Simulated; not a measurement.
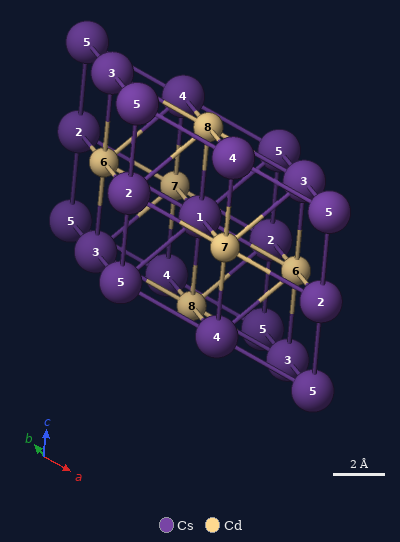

Figure 1. The structure as given in the input (ball-and-stick view of the cell of the calculation, seen slightly off an axis; atoms are numbered from 1 in the order of the input). An atom can appear more than once, as a periodic image.

# Cs$_{5}$Cd$_{3}$: geometry relaxation (part 1 of 2)

Cs$_{5}$Cd$_{3}$ (Im-3m, 8 atoms in the cell), computed with DFT PBE, scalar-relativistic, plane waves, PAW, no spin polarisation.

The structure was made by a generator, so it may or may not be a known phase. Figures and captions count atoms from 1; the log counts them from 0 in places.

**What the program printed**
```
Engine: dft, x86_64-unknown-linux-gnu
Pseudopotentials: kind: paw
Pseudopotential: Cs, paw, valence charge 9, recommended cutoff 420 eV (normal), Cs.paw
Pseudopotential: Cd, paw, valence charge 20, recommended cutoff 420 eV (normal), Cd.paw
Functional definition: PBE
  parameter kappa = 0.804
  parameter beta = 0.06672455060314922
  exchange = pbe_x(kappa = kappa, mu = beta*pi^2/3)
  correlation = pbe_c(beta = beta)
Crystal: 8 atoms, lattice volume = 498.410 Å³
Basis set: ecut = 420 eV, 9861 PW (Γ), exchange–correlation on 120×120×120 points (8 copies of the dense FFT grid, shifted against one another)
Bands: 63, of which v1, the nominal top of the filled ones, is band 53 counted from 1 (52 counted from 0)
Symmetry: 48 space group operations
Space group: Im-3m (ITA 229), of the structure as read, at distance tolerance 7.9e-5 Å
k-points: 16 of 216
Non-local potential: Cs, projectors of the file, l = 0: 3, l = 1: 2, l = 2: 2, l = 3: 2
Non-local potential: Cd, projectors of the file, l = 0: 3, l = 1: 2, l = 2: 2, l = 3: 1
PAW form: soft (Blöchl's): semilocal exchange-correlation on the pseudo side does not see the compensation charge
PAW one-centre angular grid: Cs, 194 points (default); XC on 64 Gauss nodes
PAW one-centre angular grid: Cd, 590 points (default); XC on 64 Gauss nodes
Initial density: superposition of atomic densities (neutral atoms: chi_scale 0, normalization atom), corrected by the library's trained network
Initial wavefunctions: pseudopotential atomic-orbital guess
Functional: x = pbe(κ = 0.804, μ = 0.2195149727645171), c = pbe(β = 0.06672455060314922)
SCF iter   1: F=—  HF=-53116.605506 eV  |F-HF|=—  |Δ(HF+E_count)|=         —  Δρ=1.64e-3  dr2=5.12e-2  ethr=1.77e-3  ⟨swp⟩=11.4  Hψ=4755  notcnv=0
preconditioner: auto → Kerker (q_TF=auto, 2.105 Å⁻¹)  [metal: Δε(μ)=0.035 eV  Ē_g=9.524 eV  σ=0.100 eV  W_gap=0.19  n_scr=78 (ndim 8)  ℏωp=14.0 eV  f_vac=0.000  D(μ)=7.77/eV (n_scr^D=42)]
SCF iter   2: F=—  HF=-53116.607545 eV  |F-HF|=—  |Δ(HF+E_count)|=   2.04e-3  Δρ=1.12e-3  dr2=2.48e-2  ethr=4.87e-5  ⟨swp⟩=2.0  Hψ=1205  notcnv=0
SCF iter   3: F=—  HF=-53116.606164 eV  |F-HF|=—  |Δ(HF+E_count)|=   1.38e-3  Δρ=3.33e-4  dr2=2.59e-3  ethr=2.36e-5  ⟨swp⟩=2.0  Hψ=1030  notcnv=0
SCF iter   4: F=—  HF=-53116.606188 eV  |F-HF|=—  |Δ(HF+E_count)|=   2.45e-5  Δρ=1.21e-4  dr2=1.66e-4  ethr=2.47e-6  ⟨swp⟩=2.1  Hψ=1450  notcnv=0
SCF iter   5: F=—  HF=-53116.606161 eV  |F-HF|=—  |Δ(HF+E_count)|=   2.75e-5  Δρ=6.57e-5  dr2=3.25e-5  ethr=1.58e-7  ⟨swp⟩=2.0  Hψ=1782  notcnv=0
SCF iter   6: F=—  HF=-53116.606422 eV  |F-HF|=—  |Δ(HF+E_count)|=   2.62e-4  Δρ=2.72e-5  dr2=1.21e-5  ethr=3.10e-8  ⟨swp⟩=2.0  Hψ=1798  notcnv=0
SCF iter   7: F=—  HF=-53116.606420 eV  |F-HF|=—  |Δ(HF+E_count)|=   2.80e-6  Δρ=8.36e-6  dr2=1.26e-6  ethr=1.16e-8  ⟨swp⟩=3.0  Hψ=1844  notcnv=0
SCF iter   8: F=-53116.606420 eV  HF=-53116.606420 eV  |F-HF|=5.42e-8  |Δ(HF+E_count)|=   6.46e-8  Δρ=2.66e-6  dr2=6.87e-8  ethr=9.52e-11  ⟨swp⟩=11.0  Hψ=5236  notcnv=0
SCF 1 converged in 8 iterations: F = -53116.606420 eV  dr2 = 6.87e-8
  greatest PAW one-centre occupation: 1.000 electrons in one spin orbital (limit 2), on the Cd atom at site 7 (counted from 0), in its partial waves of l = 0
relax step   1: F+E_penalty+E_count = -53116.60641963 eV  Δ(F+E_penalty+E_count) = +0.000e0 eV  max|allowed force component| = 8.359e-29 eV/Å  Δτ_max = 0.0000 Å  P = +0.078 GPa  Ω = 498.410 Å³  (8 SCF iters, dr2 threshold 1.00e-7 eV, accepted)
Crystal: 8 atoms, lattice volume = 499.788 Å³
Initial density: handed on by an earlier stage of this run
Initial wavefunctions: those handed on with the density
iter 1 solved again at ethr=7.25e-8 eV; its pass at ethr=3.10e-3 eV (dr2=7.61e-5 eV) is discarded
SCF iter   1: F=—  HF=-53116.606755 eV  |F-HF|=—  |Δ(HF+E_count)|=         —  Δρ=7.58e-5  dr2=9.79e-5  ethr=7.25e-8  ⟨swp⟩=2.9  Hψ=4481  notcnv=0
preconditioner: auto → Kerker (q_TF=auto, 2.104 Å⁻¹)  [metal: Δε(μ)=0.046 eV  Ē_g=9.512 eV  σ=0.100 eV  W_gap=0.25  n_scr=78 (ndim 8)  ℏωp=14.0 eV  f_vac=0.000  D(μ)=8.05/eV (n_scr^D=42)]
SCF iter   2: F=—  HF=-53116.606767 eV  |F-HF|=—  |Δ(HF+E_count)|=   1.24e-5  Δρ=3.89e-5  dr2=3.53e-5  ethr=7.25e-8  ⟨swp⟩=2.0  Hψ=1318  notcnv=0
SCF iter   3: F=—  HF=-53116.606724 eV  |F-HF|=—  |Δ(HF+E_count)|=   4.26e-5  Δρ=1.56e-5  dr2=6.03e-6  ethr=3.36e-8  ⟨swp⟩=2.0  Hψ=1097  notcnv=0
SCF iter   4: F=—  HF=-53116.606976 eV  |F-HF|=—  |Δ(HF+E_count)|=   2.52e-4  Δρ=4.67e-6  dr2=2.52e-7  ethr=5.74e-9  ⟨swp⟩=2.0  Hψ=1362  notcnv=0
SCF iter   5: F=—  HF=-53116.606976 eV  |F-HF|=—  |Δ(HF+E_count)|=   2.52e-8  Δρ=1.98e-6  dr2=2.72e-8  ethr=2.40e-10  ⟨swp⟩=2.0  Hψ=1344  notcnv=0
SCF iter   6: F=-53116.606976 eV  HF=-53116.606976 eV  |F-HF|=3.86e-10  |Δ(HF+E_count)|=   1.06e-9  Δρ=6.12e-7  dr2=1.90e-9  ethr=1.47e-11  ⟨swp⟩=4.7  Hψ=3398  notcnv=0
SCF 2 converged in 6 iterations: F = -53116.606976 eV  dr2 = 1.90e-9
relax step   2: F+E_penalty+E_count = -53116.60697647 eV  Δ(F+E_penalty+E_count) = -5.568e-4 eV  max|allowed force component| = 8.465e-29 eV/Å  Δτ_max = 0.0000 Å  P = +0.068 GPa  Ω = 499.788 Å³  energy of the carried Pulay correction = -7.415e-5 eV  (6 SCF iters, dr2 threshold 1.54e-8 eV, accepted)
Crystal: 8 atoms, lattice volume = 509.140 Å³
Basis set: ecut = 420 eV, 10005 PW (Γ), exchange–correlation on 120×120×120 points (8 copies of the dense FFT grid, shifted against one another)
iter 1 solved again at ethr=4.02e-6 eV; its pass at ethr=3.10e-3 eV (dr2=4.22e-3 eV) is discarded
SCF iter   1: F=—  HF=-53116.609612 eV  |F-HF|=—  |Δ(HF+E_count)|=         —  Δρ=4.95e-4  dr2=4.32e-3  ethr=4.02e-6  ⟨swp⟩=2.0  Hψ=5163  notcnv=0
preconditioner: auto → Kerker (q_TF=auto, 2.097 Å⁻¹)  [metal: Δε(μ)=0.035 eV  Ē_g=9.528 eV  σ=0.100 eV  W_gap=0.19  n_scr=78 (ndim 8)  ℏωp=13.9 eV  f_vac=0.000  D(μ)=7.82/eV (n_scr^D=42)]
SCF iter   2: F=—  HF=-53116.608755 eV  |F-HF|=—  |Δ(HF+E_count)|=   8.57e-4  Δρ=2.57e-4  dr2=1.61e-3  ethr=4.02e-6  ⟨swp⟩=2.1  Hψ=1291  notcnv=0
SCF iter   3: F=—  HF=-53116.608345 eV  |F-HF|=—  |Δ(HF+E_count)|=   4.10e-4  Δρ=9.99e-5  dr2=2.57e-4  ethr=1.53e-6  ⟨swp⟩=2.0  Hψ=1097  notcnv=0
SCF iter   4: F=—  HF=-53116.608270 eV  |F-HF|=—  |Δ(HF+E_count)|=   7.51e-5  Δρ=3.09e-5  dr2=1.14e-5  ethr=2.45e-7  ⟨swp⟩=2.0  Hψ=1363  notcnv=0
SCF iter   5: F=—  HF=-53116.608498 eV  |F-HF|=—  |Δ(HF+E_count)|=   2.28e-4  Δρ=1.39e-5  dr2=1.25e-6  ethr=1.09e-8  ⟨swp⟩=2.0  Hψ=1661  notcnv=0
SCF iter   6: F=—  HF=-53116.608498 eV  |F-HF|=—  |Δ(HF+E_count)|=   4.24e-8  Δρ=4.33e-6  dr2=1.01e-7  ethr=1.19e-9  ⟨swp⟩=2.0  Hψ=1820  notcnv=0
SCF iter   7: F=-53116.608498 eV  HF=-53116.608498 eV  |F-HF|=4.45e-9  |Δ(HF+E_count)|=   4.02e-8  Δρ=8.27e-7  dr2=7.29e-9  ethr=1.11e-11  ⟨swp⟩=4.3  Hψ=4461  notcnv=0
SCF 3 converged in 7 iterations: F = -53116.608498 eV  dr2 = 7.29e-9
  greatest PAW one-centre occupation: 1.000 electrons in one spin orbital (limit 2), on the Cd atom at site 6 (counted from 0), in its partial waves of l = 0
relax step   3: F+E_penalty+E_count = -53116.60849783 eV  Δ(F+E_penalty+E_count) = -1.521e-3 eV  max|allowed force component| = 8.482e-29 eV/Å  Δτ_max = 0.0000 Å  P = +0.002 GPa  Ω = 509.140 Å³  energy of the carried Pulay correction = -5.719e-4 eV  (7 SCF iters, dr2 threshold 1.16e-8 eV, accepted)
Initial wavefunctions: pseudopotential atomic-orbital guess (no wavefunctions were taken with the density)
iter 1 solved again at ethr=2.50e-7 eV; its pass at ethr=3.10e-3 eV (dr2=2.62e-4 eV) is discarded
SCF iter   1: F=—  HF=-53116.608825 eV  |F-HF|=—  |Δ(HF+E_count)|=         —  Δρ=2.21e-5  dr2=4.43e-7  ethr=2.50e-7  ⟨swp⟩=4.2  Hψ=7752  notcnv=0
preconditioner: auto → Kerker (q_TF=auto, 2.097 Å⁻¹)  [metal: Δε(μ)=0.038 eV  Ē_g=9.504 eV  σ=0.100 eV  W_gap=0.21  n_scr=78 (ndim 8)  ℏωp=13.9 eV  f_vac=0.000  D(μ)=7.87/eV (n_scr^D=42)]
SCF iter   2: F=—  HF=-53116.609064 eV  |F-HF|=—  |Δ(HF+E_count)|=   2.39e-4  Δρ=1.02e-5  dr2=1.11e-7  ethr=4.22e-10  ⟨swp⟩=2.9  Hψ=1914  notcnv=0
SCF iter   3: F=—  HF=-53116.609064 eV  |F-HF|=—  |Δ(HF+E_count)|=   3.20e-7  Δρ=2.80e-6  dr2=9.92e-9  ethr=1.06e-10  ⟨swp⟩=2.0  Hψ=1326  notcnv=0
SCF iter   4: F=—  HF=-53116.609064 eV  |F-HF|=—  |Δ(HF+E_count)|=   2.11e-8  Δρ=2.66e-7  dr2=9.02e-10  ethr=9.45e-12  ⟨swp⟩=2.0  Hψ=1350  notcnv=0
SCF iter   5: F=—  HF=-53116.609064 eV  |F-HF|=—  |Δ(HF+E_count)|=  2.84e-10  Δρ=8.49e-8  dr2=1.48e-10  ethr=1.00e-12  ⟨swp⟩=2.0  Hψ=1110  notcnv=0
SCF iter   6: F=-53116.609064 eV  HF=-53116.609064 eV  |F-HF|=0.00e0  |Δ(HF+E_count)|=    0.00e0  Δρ=3.70e-8  dr2=1.00e-11  ethr=1.00e-12  ⟨swp⟩=8.8  Hψ=4072  notcnv=0
SCF 4 converged in 6 iterations: F = -53116.609064 eV  dr2 = 1.00e-11
relax step   4: F+E_penalty+E_count = -53116.60906420 eV  Δ(F+E_penalty+E_count) = -5.664e-4 eV  max|allowed force component| = 7.960e-29 eV/Å  Δτ_max = 0.0000 Å  P = +0.001 GPa  Ω = 509.140 Å³  stress off target by 1.32e-3 GPa  SCF on the basis re-selected at this cell (its energy is not comparable with the rows above)  (6 SCF iters)
```

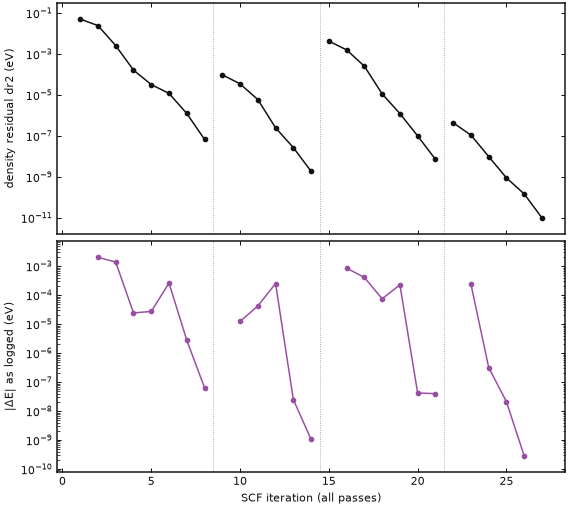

Figure 2. Convergence of the self-consistent field: density residual dr2 and size of the energy change against the SCF iteration. The dotted lines part the SCF passes of the relaxation: geometry steps, rejected trials and re-solves on a re-selected basis. The passes take 8, 6, 7 and 6 iterations.

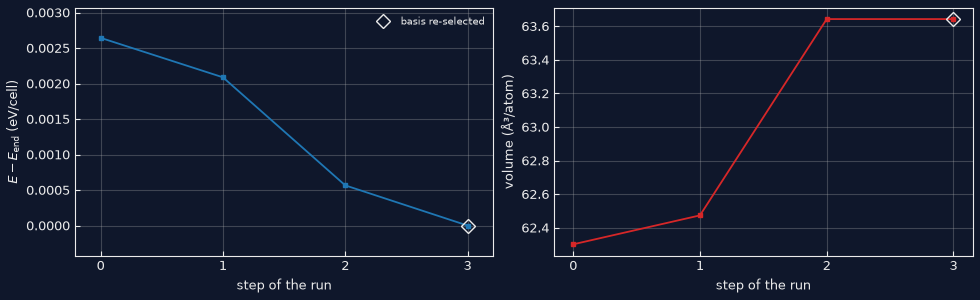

Figure 3. Progress of the relaxation, step by step (the first geometry is step 0 here and step 1 in the log).

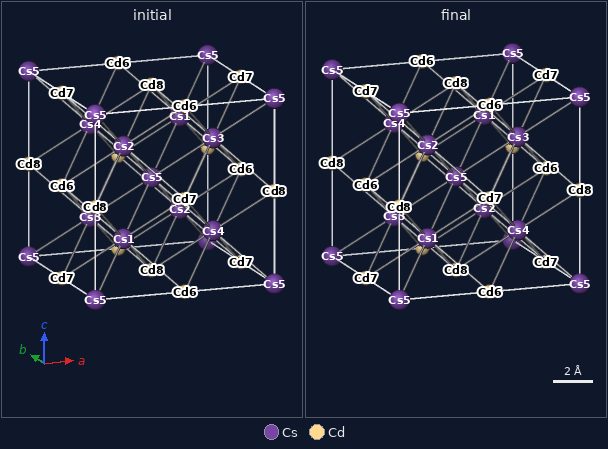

Figure 4. Before (left) and after (right) the relaxation, at one scale (ball-and-stick view of the cell 2 times as large as that of the calculation, set on its symmetry axes, seen slightly off an axis). The atoms keep their places relative to the cell (all moves are under 0.005 Å). Cell: a = b = c 9.989 → 10.061 Å (+0.7 %). Volume +2.2 %. Among the contacts that change: Cs1–Cd6 4.326 → 4.356 Å, Cs1–Cs5 4.326 → 4.356 Å. The space group stays Im-3m (No. 229). After 2 geometry steps the energy has fallen by 2.1 meV per cell of the calculation. All forces vanish by symmetry, so only the cell relaxes. Pressure: 0.08 GPa at the start and 0.00 GPa at the end. A last SCF at the same geometry on a re-selected plane-wave basis shifts the energy by −0.6 meV per cell of the calculation. (Atoms are counted from 1 in the order of the input.)

```
basis re-selected at this cell: Δ(F+E_penalty+E_count) = -5.664e-4 eV, ΔP = -0.001 GPa vs the last step (what re-selecting the basis moved, of the pressure what is left beyond the Pulay correction that the steps carried, after the strain that the cell walked since its last selection, with what the two solves' SCF thresholds leave and, on support functions, any second-order correction that the steps lacked; it is no measure of the basis error at this ecutwfc). This SCF's stress stands 1.32e-3 GPa from its target on what of the cell is left free (relax.cell.stress_tol is 5.00e-2 GPa) and its largest allowed force component is 7.96e-29 eV/Å (relax.f_tol is 1.00e-2 eV/Å): within both
SCF converged after 6 iterations
Free energy (F): -53116.609064 eV
Harris-Foulkes:  -53116.609064 eV  (|F-HF|=0.00e0)
Internal energy: -53116.569728 eV  (E = F + TS)
E sigma→0 (E₀):  -53116.589396 eV
Entropy (-TS):   -0.039336 eV (-4.917 meV/atom)
Fermi energy:    4.720141 eV
```

Cost: the PBE cell relaxation behind this (8 atoms in its input) took 46 s (wall time) on one thread of AMD EPYC 9R45 (Zen 5), with a peak memory of 0.91 GiB. The command was `dft run input.yaml --threads 1 --pin off --max-ram 2560MiB --backend cpu --events-out ev --progress --plain --runs-dir out`. The host was shared, and the program was a development build.
